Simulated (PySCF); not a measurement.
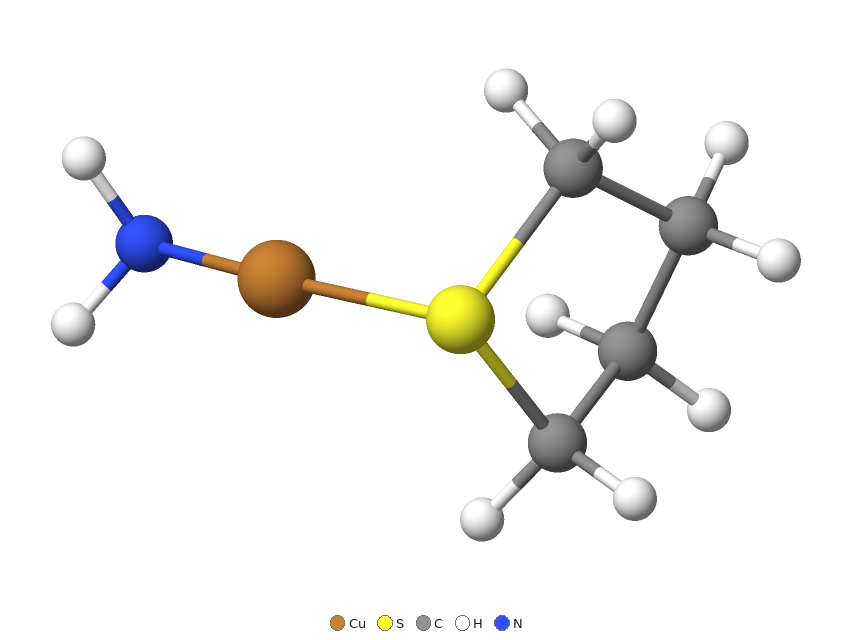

Figure drawn from computed geometries.

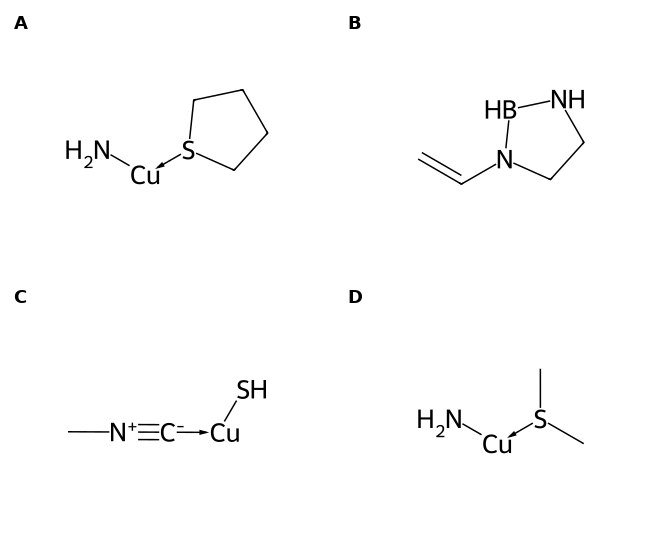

### Which structural formula matches the 3D model?

A, `[NH2][Cu]<-[S]1CCCC1`.

Timing: 4 timed runs behind this (inputs of 9 to 17 atoms) needed 40 s to 2.7 min of wall time each, on one thread of Arm Neoverse V1 or Arm Neoverse V2. The hosts were shared with other jobs.
